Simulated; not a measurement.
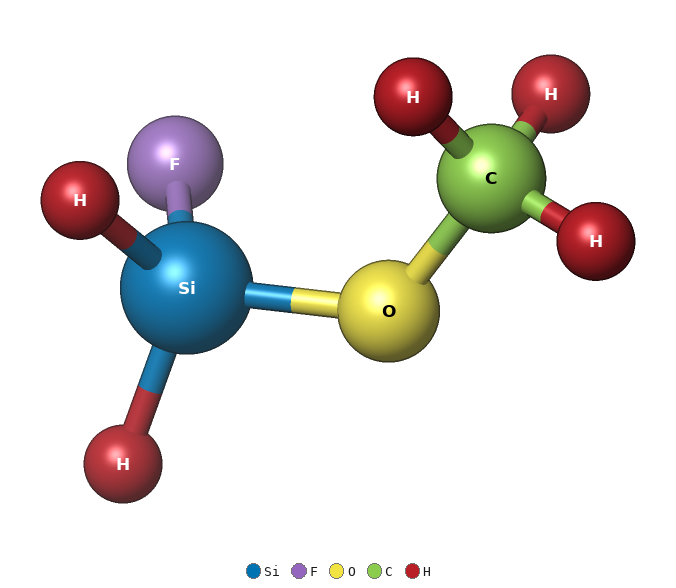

The picture comes from a calculation with the program.

The picture shows a molecular structure as a ball-and-stick model. Every bond is drawn as one stick, whatever its order.

Description:

It has 9 atoms: 1 carbon, 5 hydrogen, 1 fluorine, 1 oxygen and 1 silicon (CH5FOSi). This geometry has C1 symmetry. Coordination: 1 Si tetrahedral; 1 O bent; 1 C tetrahedral.

Run time: the PBE0-D4/def2-TZVP relaxation behind this (9 atoms in its input) took 13 s of wall time on 4 threads of Arm Neoverse V1. The host was shared, so the time is rough. The program was a development build.
